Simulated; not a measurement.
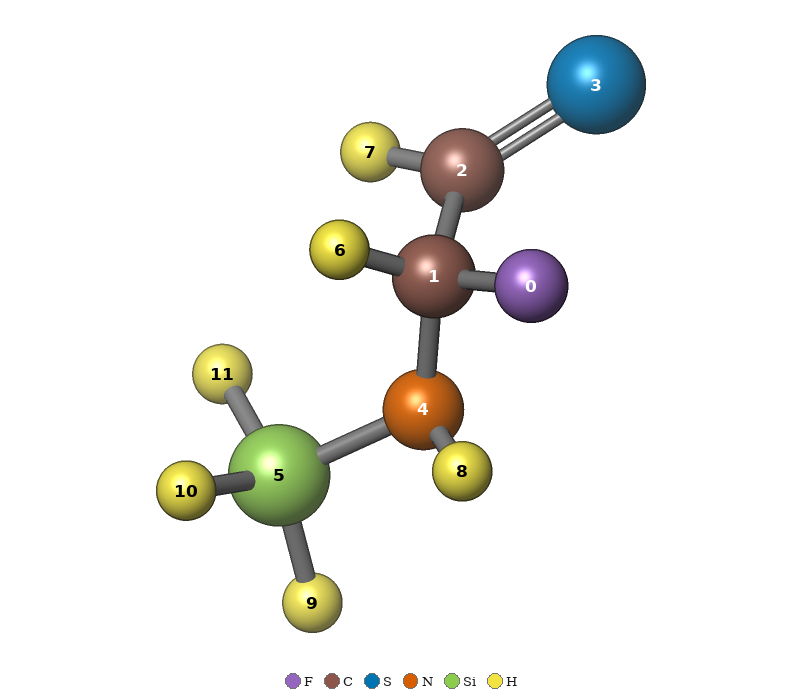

The structure as it stands in the input. Atoms are numbered from 0, in the order of the input.

Input:

```yaml
crystal:
  periodic: [false, false, false]
  atoms:
    - {symbol: F, position_ang: [-1.972700, 0.857100, 0.442700]}
    - {symbol: C, position_ang: [-0.802000, 0.327400, 0.596700]}
    - {symbol: C, position_ang: [-0.883800, -1.023900, 1.262700]}
    - {symbol: S, position_ang: [-2.199500, -1.816900, 1.653800]}
    - {symbol: N, position_ang: [-0.241700, 0.181400, -0.754600]}
    - {symbol: Si, position_ang: [1.405200, 0.238000, -1.115000]}
    - {symbol: H, position_ang: [-0.185400, 1.016200, 1.226000]}
    - {symbol: H, position_ang: [0.165900, -1.454000, 1.517700]}
    - {symbol: H, position_ang: [-0.726800, 0.886200, -1.272700]}
    - {symbol: H, position_ang: [1.558400, -0.053500, -2.532800]}
    - {symbol: H, position_ang: [1.880500, 1.573600, -0.744700]}
    - {symbol: H, position_ang: [2.078800, -0.786700, -0.245800]}
basis:
  gaussian: {orbitals: def2-SVP}
hamiltonian: {xc: pbe, dispersion: d4}
relax: {f_tol: 0.03, max_steps: 200}
```

Command:

```sh
dft run in.yaml --threads 2 --pin off --events-out ev --progress --plain --max-ram 22528MiB --backend cpu
```

Result (its end):

```
mean field -25064.40887594 eV, -921.1000369241 hartree, gradient 1.9e-5 eV, S^2 0.000000; 1 other end points of the search recorded, 0 dependent functions left out
the calculation of the forces begins
reference -25064.40891089 eV, -921.1000382086 hartree; 32, 32 occupied and 90, 90 virtual orbitals, 1385 factors
Total energy: -25064.69925551 eV, -921.1107081768 hartree
Atom 0 at    -1.564958     1.281219     0.583864 Å, force     0.006428    -0.001214     0.000937 eV/Å
Atom 1 at    -0.617056     0.274561     0.709031 Å, force    -0.018117    -0.004729     0.009253 eV/Å
Atom 2 at    -1.221688    -0.971555     1.328273 Å, force    -0.010874     0.001988     0.001737 eV/Å
Atom 3 at    -2.792758    -1.388591     1.267385 Å, force     0.016056     0.004473    -0.003130 eV/Å
Atom 4 at    -0.040810    -0.092698    -0.539067 Å, force     0.018396     0.001196    -0.011201 eV/Å
Atom 5 at     1.490627     0.485671    -1.189357 Å, force    -0.008936    -0.003018     0.000531 eV/Å
Atom 6 at     0.187572     0.660243     1.380469 Å, force    -0.001840    -0.001291    -0.000463 eV/Å
Atom 7 at    -0.456287    -1.638386     1.783709 Å, force     0.000353     0.001793    -0.002176 eV/Å
Atom 8 at    -0.678004    -0.628366    -1.136558 Å, force     0.000626     0.001107     0.005498 eV/Å
Atom 9 at     1.389070     0.405180    -2.685201 Å, force     0.000470     0.000022    -0.000162 eV/Å
Atom 10 at     1.713718     1.899263    -0.728333 Å, force    -0.000541    -0.000474    -0.000085 eV/Å
Atom 11 at     2.667472    -0.341639    -0.740215 Å, force    -0.002020     0.000148    -0.000738 eV/Å
Dipole moment:     0.503924    -0.107877    -0.132032 e Å
```

The run behind this (12 atoms in its input) took 53 s of wall time on 2 threads of AMD EPYC 7R13. The host was shared, so the time is rough. The program was a development build.
